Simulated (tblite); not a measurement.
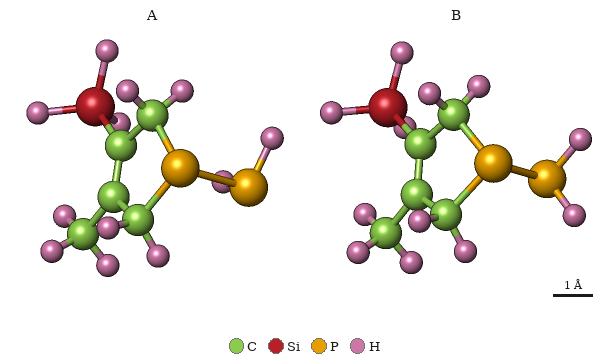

Two geometries of C$_{5}$H$_{12}$P$_{2}$Si, drawn at one scale. One is the start of a relaxation, the other its converged end. Style: ball-and-stick. Shown at a tilt.

These are results of GFN2-xTB geometry optimisation, gas phase in tblite 0.8.0, not measurements. 

Which one is relaxed?

Structure B is the relaxed one. The largest move after the best rigid fit is that of an H atom, 2.14 Å. Largest moves by element: H 2.14 Å, P 0.49 Å, Si 0.30 Å, C 0.20 Å. Some distances before and after: P–P 2.306 → 2.176 Å, C–P 1.805 → 1.862 Å, C–P 1.825 → 1.865 Å, H–Si 1.494 → 1.467 Å. Bond angles that change, for instance: C–P–C 99.1° → 89.9°, C–C–P 100.2° → 106.8°, P–P–H 98.5° → 92.6°. Among other motions, torsion angles change about P–P by about 120°. Over 154 geometry steps the energy falls by 0.598 eV. The run took 1.3 s on 1 thread of Arm Neoverse V2, with other jobs on the host.
